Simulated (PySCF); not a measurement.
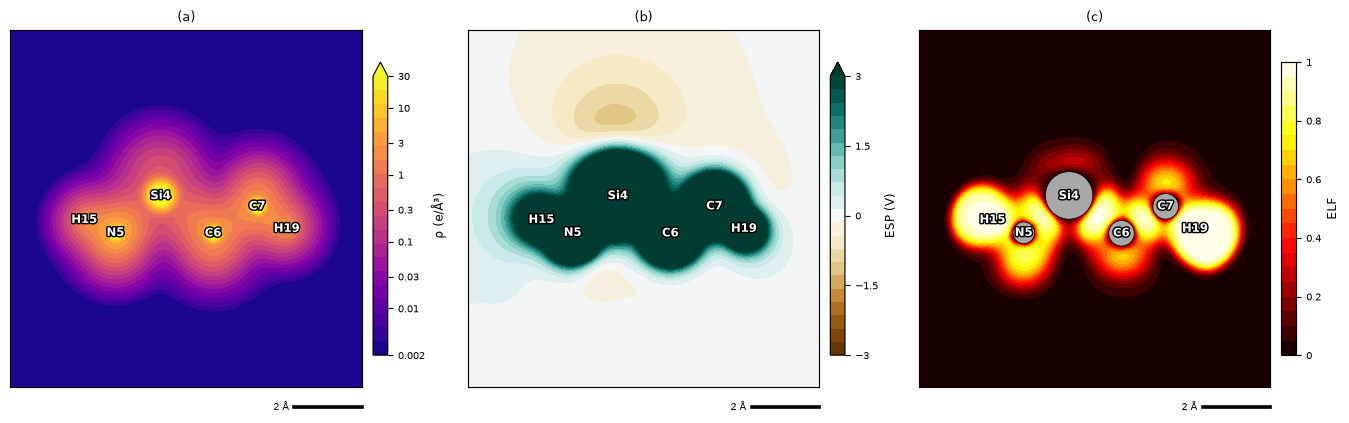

Figure 1: C4H13NOSi. (a) total electron density; (b) electrostatic potential; (c) electron localisation function on the plane of atoms N5, Si4 and C6. Grey discs cover the atomic cores in the ELF map.

Geometry: GFN2-xTB.

Computed with PBE0/pcSseg-1, SCF density, gas phase, non-relativistic in PySCF.

The calculation's input:

```
{"job": {"kind": "nmr", "xc": "PBE0", "basis": "pcSseg-1"}, "charge": 0, "multiplicity": 1}
C      2.305482    -1.481842     0.402996
C      1.835911    -0.033794     0.354637
O      0.997735     0.160926    -0.752142
Si    -0.429692     0.922016    -0.870069
N     -0.242110     2.591791    -0.453351
C     -1.763980     0.273307     0.326119
C     -2.099028    -1.196438     0.095817
H      2.778404    -1.748244    -0.538729
H      1.457546    -2.143669     0.561632
H      3.018101    -1.617019     1.212555
H      2.697612     0.637531     0.249867
H      1.317126     0.222536     1.283796
H     -0.701474     0.591000    -2.268110
H     -1.055288     3.184758    -0.433674
H      0.529088     3.092405    -0.866551
H     -1.426656     0.400017     1.357527
H     -2.678519     0.859556     0.231247
H     -1.202966    -1.808953     0.165621
H     -2.817274    -1.555790     0.832179
H     -2.525167    -1.339416    -0.894402
```

Launched as:

```sh
OMP_NUM_THREADS=1 python probes_run.py task.json out
```

Question: Read the bonding off the picture.

Answer: The section cuts through Si, N, C and H sites. C–C (1.52 Å): ρ is about 1.6 e/Å³ halfway; the ELF peaks at about 0.95 between the atoms, as expected for a covalent bond. Si–N (1.73 Å): ρ at the midpoint is about 1.1 e/Å³; the ELF peaks at about 0.90 between the atoms: a polar covalent bond. C–Si (1.91 Å): ρ is about 0.94 e/Å³ halfway; the ELF peaks at about 0.95 between the atoms; a covalent bond. N–H (1.01 Å): ρ is about 2.8 e/Å³ halfway; the ELF climbs to about 1 towards the hydrogen, as it does in any bond to H: a covalent bond by its length. C–H (1.09 Å): ρ is about 2 e/Å³ halfway; the ELF climbs to about 1 towards the hydrogen (an ordinary covalent bond to hydrogen). Outside the dense part of the molecule the potential is most negative (−1.1 V) near H13, which lies off the plane.

Run time: the PBE0/pcSseg-1 NMR shielding run behind this (20 atoms in its input) took 54 s on one thread of Intel Xeon Platinum 8488C, with a peak memory of 0.93 GiB. The host was shared with other jobs.
